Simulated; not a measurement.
**Single-point calculation of SiH3**

System: SiH3, multiplicity 2.
Method: wB97M-V/def2-TZVPP, UKS.

The geometry was optimised with PBE0/def2-SVP.

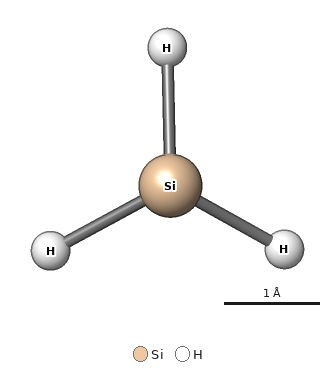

Figure 1. The structure (ball-and-stick view, seen on its broad side). Bond lengths as drawn: H–Si 1.49 Å.

Input file:
```yaml
crystal:
  periodic: [false, false, false]
  atoms:
    - symbol: Si
      position_ang: [-0.058783, 0.377221, -0.198454]
    - symbol: H
      position_ang: [-1.134532, 0.018225, -1.171135]
    - symbol: H
      position_ang: [1.082808, 1.060164, -0.878600]
    - symbol: H
      position_ang: [-0.595294, 1.203889, 0.924488]
basis:
  gaussian: {orbitals: def2-TZVPP}
magnetization: {spin_polarized: true, initial_magnetization: 1}
hamiltonian: {xc: {name: wB97M-V}}
```

Launched with:
```bash
dft run job.yaml --threads 1 --pin off --max-ram 3480MiB --events-out events.jsonl --progress --plain --runs-dir runs
```

Output:
```
Functional definition: wB97M-V
  name "wB97M-V"
  parameter omega = 0.3/bohr
  parameter cx = 0.15
  parameter cx01 = 1.007
  parameter cx10 = 0.259
  parameter css00 = 0.443
  parameter css04 = -1.437
  parameter css10 = -4.535
  parameter css20 = -3.390
  parameter css43 = 4.278
  parameter cos00 = 1.000
  parameter cos10 = 1.358
  parameter cos20 = 2.924
  parameter cos21 = -8.812
  parameter cos60 = -1.390
  parameter cos61 = 9.142
  parameter b = 6.0
  parameter c = 0.01
  gx(w, u) = 1 - cx + cx01*u + cx10*w
  gss(w, u) = css00 + css04*u^4 + css10*w + css20*w^2 + css43*w^4*u^3
  gos(w, u) = cos00 + cos10*w + (cos20 + cos21*u)*w^2 + (cos60 + cos61*u)*w^6
  exchange = spin_sum(e_x_unif_sr(omega)*gx(b97_w, b97_u_x)) + cx*exact_x_sr(omega) + exact_x_lr(omega)
  correlation = spin_sum(e_c_pw_mod_same_spin*gss(b97_w, b97_u_same))
      + integral(e_c_pw_mod_opposite_spin*gos(b97_w_opposite, b97_u_opposite)) + vv10(b, c)
468 factors; their error is unknown
115 factors; integrals over basis functions are off by at most 1.2e-5 eV
mean field evaluation 1: about -7923.6815 eV, gradient 4.7e0 eV
mean field evaluation 2: about -7923.8521 eV, gradient 1.1e0 eV
mean field evaluation 4: about -7923.8685 eV, gradient 1.1e-1 eV
mean field evaluation 8: about -7923.8756 eV, gradient 1.8e-2 eV
mean field -7923.87557548 eV, -291.1970564031 hartree, gradient 8.4e-5 eV, S^2 0.751146; 0 other end points of the search recorded, 0 dependent functions left out
reference -7923.87561388 eV, -291.1970578143 hartree; 9, 8 occupied and 75, 76 virtual orbitals, 468 factors
Total energy: -7923.87561388 eV, -291.1970578143 hartree
```

Summary:

| quantity | value |
| --- | --- |
| outcome | converged |
| total energy | −291.197058 hartree |
| basis functions | 84 |
| ⟨S²⟩ | 0.751 |
| SCF solution under orbital rotations | stable |
| hardware | 1 thread of Arm Neoverse V2, 24 GiB of memory available, shared host |
| wall time | 3.6 s |
| peak memory | 0.18 GiB |
